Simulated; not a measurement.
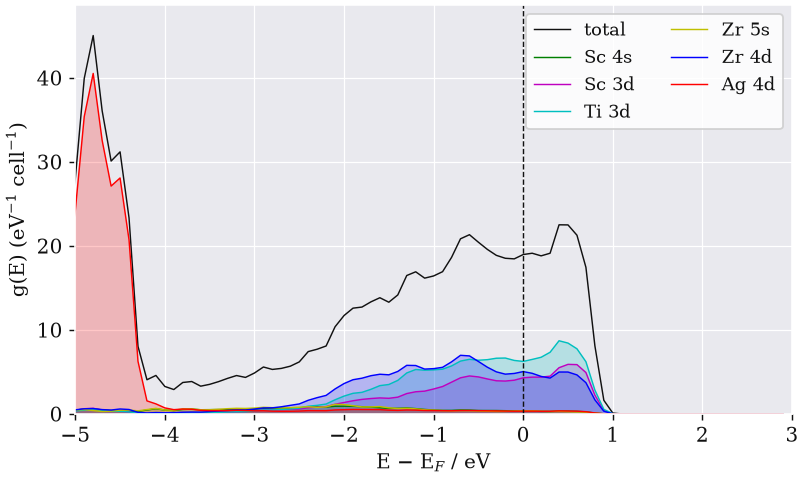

Density of states. Energies are counted from the Fermi level. The partial curves are projected on Löwdin-orthogonalised atomic shells.

System: ZrScTiAg, space group P1, 16 atoms in the cell.

Method: DFT PBE, scalar-relativistic, plane waves, PAW, no spin polarisation, 6×5×6 k mesh.

### Metal or insulator, and how many states lie at the Fermi level?

It is a metal. The density of states at the Fermi level is about 19 per eV and cell (mean within 0.25 eV), or 1.2 per atom.

### What carries the states at the Fermi level?

By projected weight, the states within 0.3 eV of the Fermi level are Ti 3d (40 %), Zr 4d (30 %) and Sc 3d (25 %).

The structure was built from a prototype or by substitution, so it need not be a known phase.

The PBE single point behind this (16 atoms in its input) took 50 s (wall time) on 4 threads of AMD EPYC 9R45 (Zen 5), with a peak memory of 2.9 GiB. The host was shared with other jobs. The program was a development build.
